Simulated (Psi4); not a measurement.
BSiN₂H₅ (charge +1): single-point calculation (part 1 of 2)

System: BSiN₂H₅, charge +1, multiplicity 2.
Method: CCSD/cc-pVDZ, UHF (Psi4 1.11).

The geometry is that of the parent species in another charge or spin state. The geometry comes from this level: PBE0-D4/def2-TZVP.

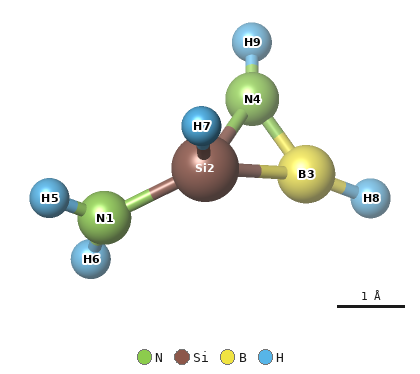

The structure as given in the input (ball-and-stick view, seen at a tilt; atoms are numbered from 1 in the order of the input). Bond lengths as drawn: B–H 1.19 Å, B–N 1.39 Å, B–Si 1.91 Å, H–N 1.01 Å, H–Si 1.48 Å and N–Si 1.70 to 1.75 Å.

Key numbers:

| quantity | value |
| --- | --- |
| outcome | converged |
| total energy | −425.690093 hartree |
| SCF energy | −425.156254 hartree |
| MP2 energy | −425.650034 hartree |
| CCSD energy | −425.690093 hartree |
| correlation energy | −0.533839 hartree |
| basis functions | 85 |
| T1 diagnostic | 0.055 |
| ⟨S²⟩ | 0.761 |
| hardware | 1 thread of Intel Xeon (Granite Rapids), 32 GiB of memory available, shared host |
| wall time | 42 s |
| peak memory | 0.52 GiB |

Remarks:

Further notes kept with the run: large T1.

The input (calc.py):
```python
import psi4

psi4.set_memory('2200 MB')
psi4.set_num_threads(1)
psi4.core.set_output_file('bh5n2si.out', False)

geom = psi4.geometry("""
1 2
N     -0.637800     1.588100     0.218200
Si     0.258900     0.175500     0.530500
B     -0.233900    -1.625800     0.110200
N      0.650500    -0.971600    -0.738400
H     -0.221300     2.503300     0.212900
H     -1.561800     1.577300    -0.177300
H      1.441200     0.620900     1.305200
H     -0.741300    -2.702400     0.114400
H      1.134000    -1.211600    -1.592900
symmetry c1
no_reorient
no_com
""")

psi4.set_options({
    'basis': 'cc-pVDZ',
    'reference': 'uhf',
    'puream': True,
    'e_convergence': 1e-09,
    'd_convergence': 1e-08,
    'scf_type': 'pk',
    'num_frozen_docc': 8,
    'maxiter': 100,
})

result, w = psi4.energy('ccsd', molecule=geom, return_wfn=True)
print('E =', round(result, 9))
for k, v in sorted(psi4.core.scalar_variables().items()):
    print(f'{k:45s} {v:18.10f}')
```

Run as:
```bash
python calc.py
```

Output:
```
=> Loading Basis Set <=

    Name: CC-PVDZ
    Role: ORBITAL
    Keyword: BASIS

         ---------------------------------------------------------
                                   SCF
                              UHF Reference
                        1 Threads,   2098 MiB Core
         ---------------------------------------------------------

  ==> Geometry <==

    Molecular point group: c1
    Full point group: C1

    Geometry (in Angstrom), charge = 1, multiplicity = 2:

       Center              X                  Y                   Z               Mass
    ------------   -----------------  -----------------  -----------------  -----------------
         N           -0.637800000000     1.588100000000     0.218200000000    14.003074004430
         SI           0.258900000000     0.175500000000     0.530500000000    27.976926534650
         B           -0.233900000000    -1.625800000000     0.110200000000    11.009305360000
         N            0.650500000000    -0.971600000000    -0.738400000000    14.003074004430
         H           -0.221300000000     2.503300000000     0.212900000000     1.007825032230
         H           -1.561800000000     1.577300000000    -0.177300000000     1.007825032230
         H            1.441200000000     0.620900000000     1.305200000000     1.007825032230
         H           -0.741300000000    -2.702400000000     0.114400000000     1.007825032230
         H            1.134000000000    -1.211600000000    -1.592900000000     1.007825032230

  Running in c1 symmetry.

  Rotational constants: A =      0.51883  B =      0.13939  C =      0.13805 [cm^-1]
  Rotational constants: A =  15554.16489  B =   4178.75705  C =   4138.63698 [MHz]
  Nuclear repulsion =  149.962674332369971

  Charge       = 1
  Multiplicity = 2
  Electrons    = 37
  Nalpha       = 19
  Nbeta        = 18

  ==> Algorithm <==

  SCF Algorithm Type is PK.
  DIIS enabled.
  MOM disabled.
  Fractional occupation disabled.
  Guess Type is SAD.
  Energy threshold   = 1.00e-09
  Density threshold  = 1.00e-08
  Integral threshold = 1.00e-12

  ==> Primary Basis <==

  Basis Set: CC-PVDZ
    Blend: CC-PVDZ
    Number of shells: 41
    Number of basis functions: 85
    Number of Cartesian functions: 89
    Spherical Harmonics?: true
    Max angular momentum: 2

  ==> Integral Setup <==

  Using in-core PK algorithm.
   Calculation information:
      Number of atoms:                   9
      Number of AO shells:              41
      Number of primitives:            141
      Number of atomic orbitals:        89
      Number of basis functions:        85

      Integral cutoff                 1.00e-12
      Number of threads:                 1

  Performing in-core PK
  Using 13362680 doubles for integral storage.
  We computed 362493 shell quartets total.
  Whereas there are 371091 unique shell quartets.

  ==> DiskJK: Disk-Based J/K Matrices <==

    J tasked:                  Yes
    K tasked:                  Yes
    wK tasked:                  No
    Memory [MiB]:             1573
    Schwarz Cutoff:          1E-12

  Minimum eigenvalue in the overlap matrix is 3.0182986044E-03.
  Reciprocal condition number of the overlap matrix is 6.2507617875E-04.
    Using symmetric orthogonalization.

  ==> Pre-Iterations <==

  SCF Guess: Superposition of Atomic Densities via on-the-fly atomic UHF (no occupation information).

   -------------------------
    Irrep   Nso     Nmo
   -------------------------
     A         85      85
   -------------------------
    Total      85      85
   -------------------------

  ==> Iterations <==

                        Total Energy        Delta E     RMS |[F,P]|

   @UHF iter SAD:  -424.69775725869204   -4.24698e+02   0.00000e+00
   @UHF iter   1:  -425.03509068122412   -3.37333e-01   5.52699e-03 DIIS/ADIIS
   @UHF iter   2:  -425.12074534928638   -8.56547e-02   3.14318e-03 DIIS/ADIIS
   @UHF iter   3:  -425.15340853427261   -3.26632e-02   5.91965e-04 DIIS/ADIIS
   @UHF iter   4:  -425.15580715328531   -2.39862e-03   1.59083e-04 DIIS/ADIIS
   @UHF iter   5:  -425.15606475340024   -2.57600e-04   8.40074e-05 DIIS
   @UHF iter   6:  -425.15616603675380   -1.01283e-04   4.45283e-05 DIIS
   @UHF iter   7:  -425.15621125354744   -4.52168e-05   2.67153e-05 DIIS
   @UHF iter   8:  -425.15623548869792   -2.42352e-05   1.72968e-05 DIIS
   @UHF iter   9:  -425.15624817414744   -1.26854e-05   1.00217e-05 DIIS
   @UHF iter  10:  -425.15625293666392   -4.76252e-06   5.25687e-06 DIIS
   @UHF iter  11:  -425.15625411717434   -1.18051e-06   2.62306e-06 DIIS
   @UHF iter  12:  -425.15625438807189   -2.70898e-07   1.10344e-06 DIIS
   @UHF iter  13:  -425.15625442772489   -3.96530e-08   3.73788e-07 DIIS
   @UHF iter  14:  -425.15625443113521   -3.41032e-09   1.47941e-07 DIIS
   @UHF iter  15:  -425.15625443157717   -4.41958e-10   7.94786e-08 DIIS
   @UHF iter  16:  -425.15625443170291   -1.25738e-10   4.16039e-08 DIIS
   @UHF iter  17:  -425.15625443173889   -3.59819e-11   2.00303e-08 DIIS
   @UHF iter  18:  -425.15625443174793   -9.03810e-12   1.15177e-08 DIIS
   @UHF iter  19:  -425.15625443175031   -2.38742e-12   6.68986e-09 DIIS
  Energy and wave function converged.

  ==> Post-Iterations <==

   @Spin Contamination Metric:   1.137855988E-02
   @S^2 Expected:                7.500000000E-01
   @S^2 Observed:                7.613785599E-01
   @S   Expected:                5.000000000E-01
   @S   Observed:                5.000000000E-01

    Orbital Energies [Eh]
    ---------------------

    Alpha Occupied:

       1A    -69.071580     2A    -15.806667     3A    -15.756610
       4A     -7.889924     5A     -6.414250     6A     -4.525363
       7A     -4.519230     8A     -4.518119     9A     -1.422234
      10A     -1.344953    11A     -1.040920    12A     -0.903962
      13A     -0.864745    14A     -0.847469    15A     -0.769560
      16A     -0.732387    17A     -0.682430    18A     -0.660100
      19A     -0.618970

    Alpha Virtual:

      20A     -0.105293    21A     -0.063769    22A     -0.005571
      23A      0.008986    24A      0.051245    25A      0.061736
      26A      0.077589    27A      0.094303    28A      0.101820
      29A      0.106846    30A      0.203132    31A      0.215241
      32A      0.234496    33A      0.285550    34A      0.302250
      35A      0.365436    36A      0.386167    37A      0.413450
      38A      0.450356    39A      0.470494    40A      0.525884
      41A      0.564597    42A      0.610539    43A      0.665389
      44A      0.673287    45A      0.725000    46A      0.748351
      47A      0.771762    48A      0.812330    49A      0.820677
      50A      0.853543    51A      0.882393    52A      0.910670
      53A      0.976830    54A      1.062341    55A      1.131114
      56A      1.188020    57A      1.224020    58A      1.228670
      59A      1.344593    60A      1.405433    61A      1.517204
      62A      1.539594    63A      1.594265    64A      1.617460
      65A      1.621234    66A      1.685210    67A      1.761607
      68A      1.800076    69A      1.852737    70A      1.920351
      71A      2.056199    72A      2.091287    73A      2.157952
      74A      2.168386    75A      2.204411    76A      2.301924
      77A      2.342069    78A      2.383334    79A      2.397628
      80A      2.526021    81A      2.604876    82A      2.688317
      83A      2.958274    84A      3.101788    85A      3.123953

    Beta Occupied:

       1A    -69.069361     2A    -15.803289     3A    -15.752529
       4A     -7.881399     5A     -6.410908     6A     -4.519019
       7A     -4.516733     8A     -4.513950     9A     -1.398583
      10A     -1.333124    11A     -0.983005    12A     -0.891735
      13A     -0.858055    14A     -0.817207    15A     -0.753645
      16A     -0.717296    17A     -0.660733    18A     -0.602134

    Beta Virtual:

      19A     -0.255002    20A     -0.084804    21A     -0.019900
      22A      0.003969    23A      0.014428    24A      0.061344
      25A      0.066794    26A      0.089602    27A      0.106487
      28A      0.111049    29A      0.124110    30A      0.219139
      31A      0.226287    32A      0.248048    33A      0.288870
      34A      0.324085    35A      0.371074    36A      0.406128
      37A      0.431505    38A      0.466174    39A      0.487104
      40A      0.539308    41A      0.582795    42A      0.618974
      43A      0.676331    44A      0.685774    45A      0.740271
      46A      0.761643    47A      0.782968    48A      0.827000
      49A      0.843553    50A      0.865279    51A      0.883533
      52A      0.920233    53A      0.994743    54A      1.068103
      55A      1.137227    56A      1.197610    57A      1.228480
      58A      1.235118    59A      1.351022    60A      1.412026
      61A      1.524681    62A      1.548945    63A      1.601574
      64A      1.623307    65A      1.627276    66A      1.690780
      67A      1.768348    68A      1.803574    69A      1.857173
      70A      1.932307    71A      2.059346    72A      2.093686
      73A      2.163049    74A      2.177368    75A      2.209271
      76A      2.308505    77A      2.347230    78A      2.387876
      79A      2.403833    80A      2.534770    81A      2.608619
      82A      2.695477    83A      2.961375    84A      3.105239
      85A      3.133327

    Final Occupation by Irrep:
              A
    DOCC [    18 ]
    SOCC [     1 ]
    NA   [    19 ]
    NB   [    18 ]

  @UHF Final Energy:  -425.15625443175031

   => Energetics <=

    Nuclear Repulsion Energy =            149.9626743323699714
    One-Electron Energy =                -874.3656770500756465
    Two-Electron Energy =                 299.2467482859553911
    Total Energy =                       -425.1562544317503125

  UHF NO Occupations:
  HONO-2 :   17  A 1.9985860
  HONO-1 :   18  A 1.9975958
  HONO-0 :   19  A 1.0000000
  LUNO+0 :   20  A 0.0024042
  LUNO+1 :   21  A 0.0014140
  LUNO+2 :   22  A 0.0010666
  LUNO+3 :   23  A 0.0004882

Computation Completed

Properties will be evaluated at   0.000000,   0.000000,   0.000000 [a0]

Properties computed using the SCF density matrix

 Multipole Moments:

 ------------------------------------------------------------------------------------
     Multipole            Electronic (a.u.)      Nuclear  (a.u.)        Total (a.u.)
 ------------------------------------------------------------------------------------

 L = 1.  Multiply by 2.5417464519 to convert [e a0] to [Debye]
 Dipole X            :         -4.9091027            4.9034614           -0.0056414
 Dipole Y            :          0.6042093           -1.0752542           -0.4710449
 Dipole Z            :         -7.9344406            7.9347710            0.0003304
 Magnitude           :                                                    0.4710788

 ------------------------------------------------------------------------------------

	total time  =          3 seconds =       0.05 minutes
 MINTS: Wrapper to libmints.

   Calculation information:
      Number of threads:                 1
      Number of atoms:                   9
      Number of AO shells:              41
      Number of SO shells:              41
      Number of primitives:            141
      Number of atomic orbitals:        89
      Number of basis functions:        85

      Number of irreps:                  1
      Integral cutoff                 1.00e-12
      Number of functions per irrep: [  85 ]

 OEINTS: Overlap, kinetic, potential, dipole, and quadrupole integrals
         stored in file 35.

      Computing two-electron integrals...done
      Computed 6377885 non-zero two-electron integrals.
        Stored in file 33.

	Wfn Parameters:
	--------------------
	Wavefunction         = CCSD
	Number of irreps     = 1
	Number of MOs        = 85
	Number of active MOs = 77
	AO-Basis             = NONE
	Semicanonical        = false
	Reference            = UHF
	Print Level          = 1
```
